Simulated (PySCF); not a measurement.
# C₇H₉NO (SMILES C=CN1CC(C)=CC1=O): what the fields show

Input file:

```
{"job": {"kind": "nmr", "xc": "PBE0", "basis": "pcSseg-1", "pop": false}, "charge": 0, "multiplicity": 1}
C     -2.786344    -0.601933     1.213947
C     -2.252384     0.032175     0.187844
N     -0.869203     0.297871     0.094123
C      0.058216    -0.633749    -0.496086
C      1.371290     0.088456    -0.390340
C      2.634173    -0.520421    -0.882046
C      1.172045     1.274713     0.183838
C     -0.259522     1.452275     0.507051
O     -0.811678     2.396982     1.024837
H     -2.184214    -0.944291     2.038804
H     -3.843687    -0.788815     1.270364
H     -2.854621     0.396718    -0.638760
H     -0.204207    -0.850305    -1.539535
H      0.068761    -1.584621     0.050886
H      3.470658     0.153033    -0.718683
H      2.829312    -1.458768    -0.363652
H      2.559765    -0.739961    -1.946745
H      1.901640     2.030640     0.404152
```

Command:

```sh
OMP_NUM_THREADS=1 python ens_run.py task.json out
```

Geometry: GFN2-xTB.

Theory: PBE0/pcSseg-1, SCF density, gas phase, non-relativistic in PySCF.

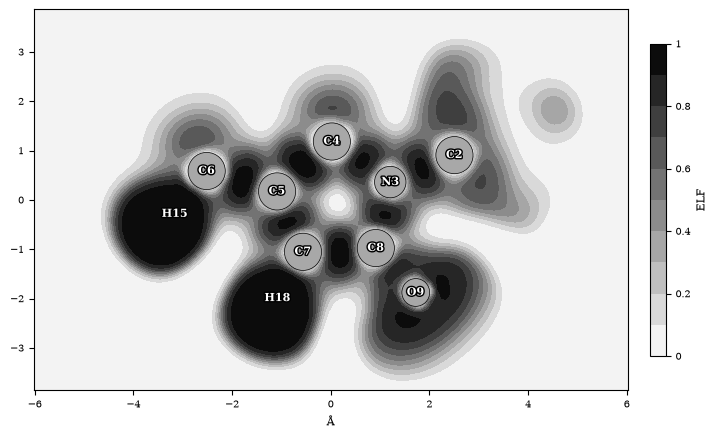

Figure 1. ELF on the plane of atoms C7, C8 and O9. Grey discs cover the atomic cores.

What do the fields say about this system?

Answer. The section cuts through C, N, O and H sites.
C–O (1.21 Å): the ELF peaks at about 0.85 between the atoms: a short, multiple covalent bond.
C–C (1.33 Å): the ELF peaks at about 0.90 between the atoms (a short, multiple covalent bond).
C–N (1.37 Å): the ELF peaks at about 0.90 between the atoms: localised, covalent bonding.
C–H (1.07 Å): the ELF climbs to about 1 towards the hydrogen, as it does in any bond to H (an ordinary covalent bond to hydrogen).
C–N (1.41 Å): the ELF peaks at about 0.95 between the atoms, as expected for a covalent bond.
The ELF also peaks beside O9, away from the bonds: lone-pair regions.

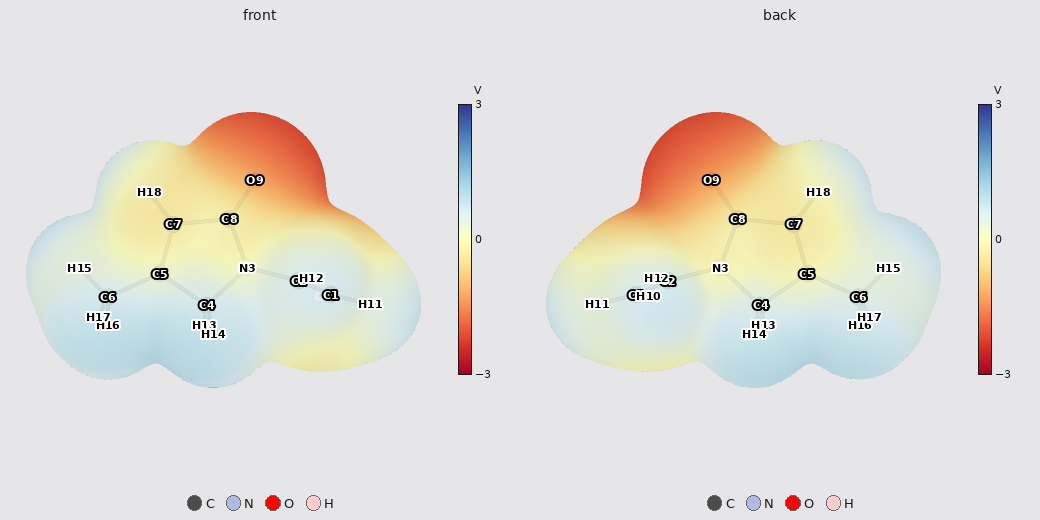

Figure 2. The electrostatic potential painted on the density surface at 0.001 e/bohr³, seen from the front and from behind; the colour scale runs from red (negative) to blue (positive).

Where is the surface potential most negative and most positive?

Answer. The most negative region (about −2.1 V) lies over O9, the most positive (about +1.0 V) over the C and H atoms. O9 is a likely acceptor of a hydrogen bond.

Run time: the PBE0/pcSseg-1 NMR shielding run behind this (18 atoms in its input) needed 35 s on one thread of Intel Xeon Platinum 8581C, with a peak memory of 0.9 GiB. The host was shared with other jobs.
